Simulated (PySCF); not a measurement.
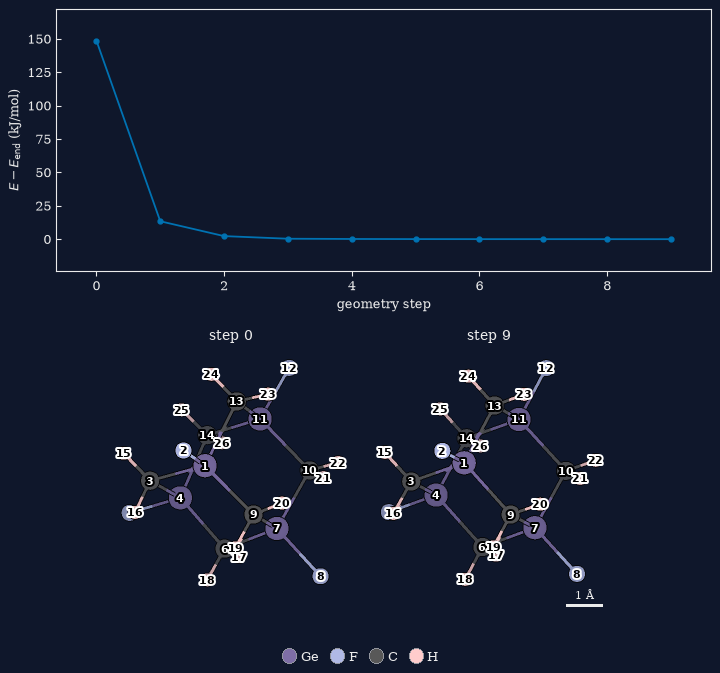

First and last geometry of a relaxation of C6H12F4Ge4, with the history of the run. A ball-and-stick model, seen from a free direction.

The start comes from GFN2-xTB. Its atoms were then displaced at random by about 0.03 Å.

Computed with PySCF, PBE0-D3(BJ)/def2-SVP geometry optimisation, gas phase. 

Question: What do the curves and the structures tell?

Answer: It converged. The energy falls by 148.8 kJ/mol in 9 geometry steps. A C atom moves most after the best rigid fit: 0.12 Å. Largest moves by element: C 0.12 Å, Ge 0.11 Å, H 0.11 Å, F 0.08 Å. Among the contacts that change: C–Ge 2.154 → 1.948 Å, C–Ge 2.079 → 1.948 Å, F–Ge 1.860 → 1.750 Å, C–H 1.011 → 1.102 Å. Among the angles between lasting bonds that change: Ge–C–H 118.2° → 110.1°, Ge–C–H 101.9° → 110.0°, C–Ge–C 117.8° → 109.8°.

| step | E − E(0), kJ/mol |
| --- | --- |
| 0 | 0.00 |
| 1 | -135.33 |
| 2 | -146.45 |
| 3 | -148.41 |
| 4 | -148.60 |
| 5 | -148.69 |
| 6 | -148.72 |
| 7 | -148.73 |
| 8 | -148.74 |
| 9 | -148.76 |

Time and hardware: the PBE0-D3(BJ)/def2-SVP geometry optimisation behind this (26 atoms in its input) needed 15 min on 2 threads of Intel Xeon Platinum 8259CL, with a peak memory of 4.1 GiB. The host was shared with other jobs.
